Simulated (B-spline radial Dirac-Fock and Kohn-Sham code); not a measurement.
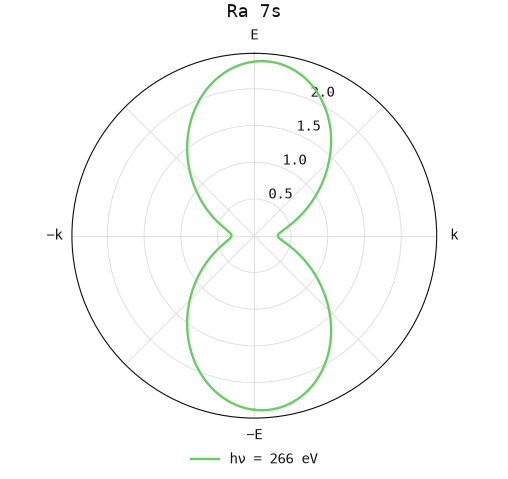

Angular distribution of photoelectrons from Q1 (7s) in the plane of the polarisation E (up) and the photon direction k (right), relative to an isotropic one. System: neutral radium. Computed with a B-spline radial code: a Dirac–Hartree–Slater potential; 1 + βP₂(cos θ) + (δ + γ cos²θ) sin θ cos φ with E1 and E1–E2 terms.

Q: Is the pattern at 266 eV symmetric between forward and backward?

A: No: 45° forward of E it is 1.2 times the value 45° backward, from the non-dipole terms.

Q: What are β, γ and δ at 266 eV?

A: β = 1.370, γ = 0.272, δ = 0.004.
